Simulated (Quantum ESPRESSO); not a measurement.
# 1T-HfS2, 1 layer, rectangular cell: a series in strain along the second axis, part 2 of 8

Aim: how the results for 1T-HfS2, 1 layer, rectangular cell change with strain along the second axis.

Quantum ESPRESSO 7.5; plane-wave DFT, PBE, GBRV ultrasoft pseudopotentials.

So far. Step 2 (Relaxing cell and ions of the reference):  The last row is no step: it is a fresh SCF in the final cell with a new plane-wave basis, +1 meV from the row before.

## 3. Relaxing the ions, -4 %

Contents of m0.relax.in:

```
&control
  prefix = 'm0.relax'
  outdir = './out'
  pseudo_dir = './pseudo'
  nstep = 40
  forc_conv_thr = 0.0003
  calculation = 'relax'
  tstress = .true.
/
&system
  ibrav = 0
  nat = 6
  ntyp = 2
  ecutwfc = 50
  ecutrho = 250
  occupations = 'smearing'
  smearing = 'fd'
  degauss = 0.002
/
&electrons
  conv_thr = 1e-09
  mixing_beta = 0.4
  electron_maxstep = 120
  mixing_mode = 'plain'
/
&ions
/
ATOMIC_SPECIES
  S   32.0600  s_pbe_v1.4.uspp.F.UPF
  Hf  178.4900  hf_pbe_v1.uspp.F.UPF
CELL_PARAMETERS angstrom
  3.65470642900000 0.00000000000000 0.00000000000000
  0.00000000000000 6.07445248800000 0.00000000000000
  0.00000000000000 0.00000000000000 18.21215919100000
ATOMIC_POSITIONS crystal
  S   0.500000000000 0.166642535900 0.420767098700
  S   0.000000000000 0.666642506000 0.420767099700
  Hf  0.000000000000 0.000000000000 0.500000000000
  Hf  0.500000000000 0.500000000000 0.500000000000
  S   0.000000000000 0.333357493900 0.579232900300
  S   0.500000000000 0.833357464000 0.579232901300
K_POINTS automatic
  8 4 1 0 0 0
```

On the command line:

```
$ OMP_NUM_THREADS=1 mpirun -n 4 pw.x -nk 2 -in m0.relax.in > m0.relax.out
```

What it wrote:

```text
[banner, memory and clock lines left out]
Program PWSCF v.7.5 starts
[citation notice left out]

[...]
Message from routine setup:
[...]
bravais-lattice index     =            0
     lattice parameter (alat)  =       6.9064  a.u.
     unit-cell volume          =    2728.4605 (a.u.)^3
     number of atoms/cell      =            6
     number of atomic types    =            2
     number of electrons       =        48.00
     number of Kohn-Sham states=           29
     kinetic-energy cutoff     =      50.0000  Ry
     charge density cutoff     =     250.0000  Ry
     scf convergence threshold =      1.0E-09
     mixing beta               =       0.4000
     number of iterations used =            8  plain     mixing
     energy convergence thresh.=      1.0E-04
     force convergence thresh. =      3.0E-04
     Exchange-correlation= SLA  PW   PBE  PBE
                           (   1   4   3   4   0   0   0)
     nstep                     =           40

[...]
PseudoPot. # 1 for S  read from file:
     ./pseudo/s_pbe_v1.4.uspp.F.UPF
     Pseudo is Ultrasoft + core correction, Zval =  6.0
     Generated by new atomic code, or converted to UPF format
     Using radial grid of  907 points,  6 beta functions with:
                l(1) =   0
                l(2) =   0
                l(3) =   1
                l(4) =   1
                l(5) =   2
                l(6) =   2
     Q(r) pseudized with  8 coefficients,  rinner =    1.300   1.300   1.300
                                                       1.300   1.300

     PseudoPot. # 2 for Hf read from file:
     ./pseudo/hf_pbe_v1.uspp.F.UPF
     Pseudo is Ultrasoft + core correction, Zval = 12.0
     Generated by new atomic code, or converted to UPF format
     Using radial grid of  921 points,  8 beta functions with:
                l(1) =   0
                l(2) =   0
                l(3) =   0
                l(4) =   1
                l(5) =   1
                l(6) =   2
                l(7) =   2
                l(8) =   3
     Q(r) pseudized with  6 coefficients,  rinner =    1.200   1.200   1.200
                                                       1.200   1.200   1.200
                                                       1.200

     atomic species   valence    mass     pseudopotential
     S                 6.00    32.06000     S ( 1.00)
     Hf               12.00   178.49000     Hf( 1.00)

      4 Sym. Ops., with inversion, found

[...]
number of k points=    15  Fermi-Dirac smearing, width (Ry)=  0.0020
[...]
Dense  grid:   182267 G-vectors     FFT dimensions: (  36,  60, 180)

     Smooth grid:   130351 G-vectors     FFT dimensions: (  32,  54, 160)

     Check: negative core charge=   -0.000006

     Initial potential from superposition of free atoms

     starting charge      43.9998, renormalised to      48.0000

     negative rho (up, down):  2.264E-01 0.000E+00
     Starting wfcs are   42 randomized atomic wfcs

     per-process dynamical memory:   108.3 Mb

     Self-consistent Calculation

     iteration #  1     ecut=    50.00 Ry     beta= 0.40
     Davidson diagonalization with overlap
     ethr =  1.00E-02,  avg # of iterations =  3.6

     negative rho (up, down):  2.197E-01 0.000E+00

     total energy              =    -414.86311113 Ry
     estimated scf accuracy    <       2.09294901 Ry

     iteration #  2     ecut=    50.00 Ry     beta= 0.40
[...]
negative rho (up, down):  2.190E-01 0.000E+00

[...]
total energy              =    -414.93463325 Ry
     estimated scf accuracy    <       0.40076532 Ry

     iteration #  3     ecut=    50.00 Ry     beta= 0.40
[...]
negative rho (up, down):  2.205E-01 0.000E+00

[...]
total energy              =    -414.99841012 Ry
     estimated scf accuracy    <       0.04338409 Ry

     iteration #  4     ecut=    50.00 Ry     beta= 0.40
[...]
negative rho (up, down):  2.225E-01 0.000E+00

[...]
total energy              =    -415.00926059 Ry
     estimated scf accuracy    <       0.01490560 Ry

     iteration #  5     ecut=    50.00 Ry     beta= 0.40
[...]
negative rho (up, down):  2.226E-01 0.000E+00

[...]
total energy              =    -415.01111000 Ry
     estimated scf accuracy    <       0.00807632 Ry

     iteration #  6     ecut=    50.00 Ry     beta= 0.40
[...]
negative rho (up, down):  2.232E-01 0.000E+00

[...]
total energy              =    -415.01325483 Ry
     estimated scf accuracy    <       0.00083123 Ry

[...]
iteration # 10     ecut=    50.00 Ry     beta= 0.40
[...]
negative rho (up, down):  2.233E-01 0.000E+00

[...]
total energy              =    -415.01338477 Ry
     estimated scf accuracy    <       0.00000026 Ry

     iteration # 11     ecut=    50.00 Ry     beta= 0.40
[...]
negative rho (up, down):  2.233E-01 0.000E+00

[...]
total energy              =    -415.01338479 Ry
     estimated scf accuracy    <       0.00000003 Ry

     iteration # 12     ecut=    50.00 Ry     beta= 0.40
[...]
negative rho (up, down):  2.233E-01 0.000E+00

[...]
total energy              =    -415.01338480 Ry
     estimated scf accuracy    <          3.8E-09 Ry

     iteration # 13     ecut=    50.00 Ry     beta= 0.40
[...]
negative rho (up, down):  2.233E-01 0.000E+00

[...]
End of self-consistent calculation

          k = 0.0000 0.0000 0.0000 ( 16223 PWs)   bands (ev):

   -63.6391 -63.6298 -32.4520 -32.3371 -32.2840 -32.2808 -32.2186 -32.2051
   -14.8508 -13.6395 -13.3730 -13.0431  -6.7268  -6.0708  -4.8949  -4.6286
    -4.4824  -4.3972  -4.2647  -3.1291  -3.1026  -2.8292  -1.9297  -1.7158
    -0.6277   0.1082   0.4073   0.9870   2.5594

          k = 0.0000 0.1504 0.0000 ( 16326 PWs)   bands (ev):

   -63.6378 -63.6312 -32.4174 -32.3302 -32.2912 -32.2717 -32.2413 -32.2278
   -14.6487 -13.6907 -13.3865 -13.2731  -6.2178  -5.8496  -5.1327  -4.8208
    -4.5293  -4.4105  -4.2703  -3.1190  -2.9539  -2.7565  -2.4480  -2.3905
    -0.5055   0.3053   0.6844   1.2835   2.2238

[...]
negative rho (up, down):  2.233E-01 0.000E+00
          total   stress  (Ry/bohr**3)                   (kbar)     P=       15.01
   0.00005487   0.00000000   0.00000000            8.07        0.00        0.00
   0.00000000   0.00018012   0.00002992            0.00       26.50        4.40
   0.00000000   0.00002992   0.00007106            0.00        4.40       10.45

     BFGS Geometry Optimization
     Energy error            =      1.4E-03 Ry
     Gradient error          =      1.7E-02 Ry/Bohr

     number of scf cycles    =   1
     number of bfgs steps    =   0

     energy             new  =    -415.0133847996 Ry

     new trust radius        =       0.0185565213 bohr
     new conv_thr            =       0.0000000010 Ry

ATOMIC_POSITIONS (crystal)
S                0.5000000000        0.1659891442        0.4202739208
S                0.0000000000        0.6659893295        0.4202739010
Hf               0.0000000000        0.0000000000        0.5000000000
Hf               0.5000000000        0.5000000000        0.5000000000
S               -0.0000000000        0.3340106704        0.5797260990
S                0.5000000000        0.8340108557        0.5797260792

[...]
NEW-OLD atomic charge density approx. for the potential

     Check: negative core charge=   -0.000006

     negative rho (up, down):  2.233E-01 0.000E+00

     per-process dynamical memory:   127.6 Mb

[...]
!    total energy              =    -415.01457901 Ry
[...]
Total force =     0.027281     Total SCF correction =     0.000032
[...]
number of bfgs steps    =   1
[...]
energy             new  =    -415.0145790105 Ry
[...]
new trust radius        =       0.0204121734 bohr
[...]
!    total energy              =    -415.01547672 Ry
[...]
Total force =     0.016763     Total SCF correction =     0.000015
[...]
number of bfgs steps    =   2
[...]
energy             new  =    -415.0154767213 Ry
[...]
new trust radius        =       0.0306182601 bohr
[...]
!    total energy              =    -415.01603359 Ry
[...]
Total force =     0.002754     Total SCF correction =     0.000010
[...]
number of bfgs steps    =   3
[...]
energy             new  =    -415.0160335859 Ry
[...]
new trust radius        =       0.0034398667 bohr
[...]
!    total energy              =    -415.01604402 Ry
[...]
Total force =     0.002097     Total SCF correction =     0.000005
[...]
number of bfgs steps    =   4
[...]
energy             new  =    -415.0160440245 Ry
[...]
new trust radius        =       0.0026124547 bohr
[...]
!    total energy              =    -415.01605072 Ry
[...]
Total force =     0.001601     Total SCF correction =     0.000003
[...]
number of bfgs steps    =   5
[...]
energy             new  =    -415.0160507163 Ry
[...]
new trust radius        =       0.0028737002 bohr
[...]
!    total energy              =    -415.01605604 Ry
[...]
Total force =     0.000817     Total SCF correction =     0.000003
[...]
number of bfgs steps    =   6
[...]
energy             new  =    -415.0160560359 Ry
[...]
new trust radius        =       0.0015555182 bohr
[...]
Self-consistent Calculation

     iteration #  1     ecut=    50.00 Ry     beta= 0.40
     Davidson diagonalization with overlap
     ethr =  1.00E-06,  avg # of iterations =  2.0

     Threshold (ethr) on eigenvalues was too large:
     Diagonalizing with lowered threshold

     Davidson diagonalization with overlap
     ethr =  9.37E-10,  avg # of iterations =  5.3

     negative rho (up, down):  2.234E-01 0.000E+00

     total energy              =    -415.01605719 Ry
     estimated scf accuracy    <       0.00000071 Ry

[...]
iteration #  9     ecut=    50.00 Ry     beta= 0.40
[...]
negative rho (up, down):  2.234E-01 0.000E+00

[...]
End of self-consistent calculation

          k = 0.0000 0.0000 0.0000 ( 16223 PWs)   bands (ev):

   -63.7131 -63.7040 -32.5039 -32.3870 -32.3357 -32.3356 -32.2751 -32.2652
   -14.7621 -13.5828 -13.3821 -13.0043  -6.6350  -6.0591  -4.9161  -4.4905
    -4.4345  -4.2860  -4.2194  -3.1049  -3.0409  -2.8593  -1.9047  -1.6793
    -0.6651   0.0986   0.4505   0.8725   2.5775

          k = 0.0000 0.1504 0.0000 ( 16326 PWs)   bands (ev):

   -63.7118 -63.7054 -32.4705 -32.3807 -32.3425 -32.3268 -32.2998 -32.2840
   -14.5676 -13.6466 -13.3838 -13.2205  -6.1378  -5.8389  -5.1114  -4.6849
    -4.4050  -4.3573  -4.2815  -3.0471  -2.9621  -2.7036  -2.4804  -2.3462
    -0.5372   0.3169   0.6465   1.1761   2.2076

[...]
the Fermi energy is    -1.2085 ev

!    total energy              =    -415.01605736 Ry
     estimated scf accuracy    <          2.0E-12 Ry
     smearing contrib. (-TS)   =      -0.00000000 Ry
     internal energy E=F+TS    =    -415.01605736 Ry

     The total energy is F=E-TS. E is the sum of the following terms:
     one-electron contribution =   -1310.68420595 Ry
     hartree contribution      =     655.13717587 Ry
     xc contribution           =    -185.33780899 Ry
     ewald contribution        =     425.86878170 Ry

     convergence has been achieved in   9 iterations

     negative rho (up, down):  2.234E-01 0.000E+00

     Forces acting on atoms (cartesian axes, Ry/au):

     atom    1 type  1   force =     0.00000000    0.00003288    0.00009621
     atom    2 type  1   force =     0.00000000    0.00003286    0.00009617
     atom    3 type  2   force =     0.00000000    0.00000000    0.00000000
     atom    4 type  2   force =     0.00000000    0.00000000    0.00000000
     atom    5 type  1   force =     0.00000000   -0.00003286   -0.00009617
     atom    6 type  1   force =     0.00000000   -0.00003288   -0.00009621

     Total force =     0.000203     Total SCF correction =     0.000003

     Computing stress (Cartesian axis) and pressure

     negative rho (up, down):  2.234E-01 0.000E+00
          total   stress  (Ry/bohr**3)                   (kbar)     P=        7.76
   0.00002650   0.00000000   0.00000000            3.90        0.00        0.00
   0.00000000   0.00012905  -0.00000012            0.00       18.98       -0.02
   0.00000000  -0.00000012   0.00000267            0.00       -0.02        0.39

     Energy error            =      1.3E-06 Ry
     Gradient error          =      9.6E-05 Ry/Bohr

     bfgs converged in   8 scf cycles and   7 bfgs steps
     (criteria: energy <  1.0E-04 Ry, force <  3.0E-04 Ry/Bohr)

     End of BFGS Geometry Optimization

     Final energy             =    -415.0160573613 Ry

     File ./out/m0.relax.bfgs deleted, as requested
Begin final coordinates

ATOMIC_POSITIONS (crystal)
S                0.5000000000        0.1632166769        0.4189326897
S                0.0000000000        0.6632166821        0.4189326925
Hf               0.0000000000        0.0000000000        0.5000000000
Hf               0.5000000000        0.5000000000        0.5000000000
S               -0.0000000000        0.3367833178        0.5810673075
S                0.5000000000        0.8367833230        0.5810673103
End final coordinates

[...]
```

Run time: 8.3 min. Hardware: 4 MPI ranks of Arm Neoverse V1, shared host; peak memory 1.6 GiB.

Step by step:

```
step  energy less that of the first step (eV)  largest force (eV/Å)
   1                                   0.0000                0.4771
   2                                  -0.0162                0.3507
   3                                  -0.0285                0.2155
   4                                  -0.0360                0.0354
   5                                  -0.0362                0.0270
   6                                  -0.0363                0.0206
   7                                  -0.0363                0.0105
   8                                  -0.0364                0.0026
```

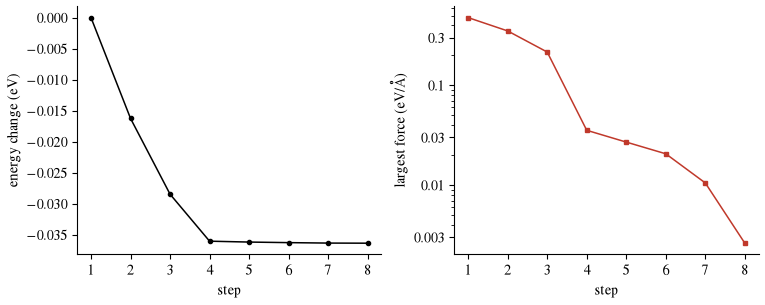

Energy and largest force along the relaxation.

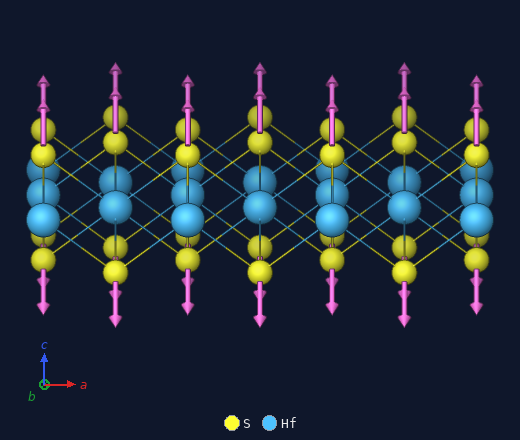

Displacements in the relaxation, exaggerated; the longest in the cell stands for 0.04 Å. 3×2×1 cells are drawn. Some periodic images of atoms are drawn too.

The atoms that moved most (Å):

```
atom     dx      dy      dz  length
  S6  0.000   0.021   0.033   0.039
  S1  0.000  -0.021  -0.033   0.039
  S5  0.000   0.021   0.033   0.039
  S2  0.000  -0.021  -0.033   0.039
```

The relaxed structure:

```xyz
6
Lattice="3.6547 0.0000 0.0000 0.0000 6.0745 0.0000 0.0000 0.0000 18.2122" Properties=species:S:1:pos:R:3
S     1.8274    0.9915    7.6297
S     0.0000    4.0287    7.6297
Hf    0.0000    0.0000    9.1061
Hf    1.8274    3.0372    9.1061
S     0.0000    2.0458   10.5825
S     1.8274    5.0830   10.5825
```

The relaxation lowers the energy by 6 meV an atom.

Numbers from this step:

* free energy: -5646.5811 eV
* Fermi energy: -1.208 eV

[end of part 2 of 8]

[Logs are printed without paths, hosts, clocks, repeated set-up lines and the standing remarks that a program may print on its own settings, such as how far it seeks lower states.]

[Hosts, paths, dates, database ids (printed as entryN), source tags and the programs' standing remarks are cut or masked in the printed files.]

[Maps of the electrostatic potential energy from the unnamed code leave out the sawtooth potential of an applied field or a dipole correction, so their vacuum need not be flat; planar profiles and work functions include it.]
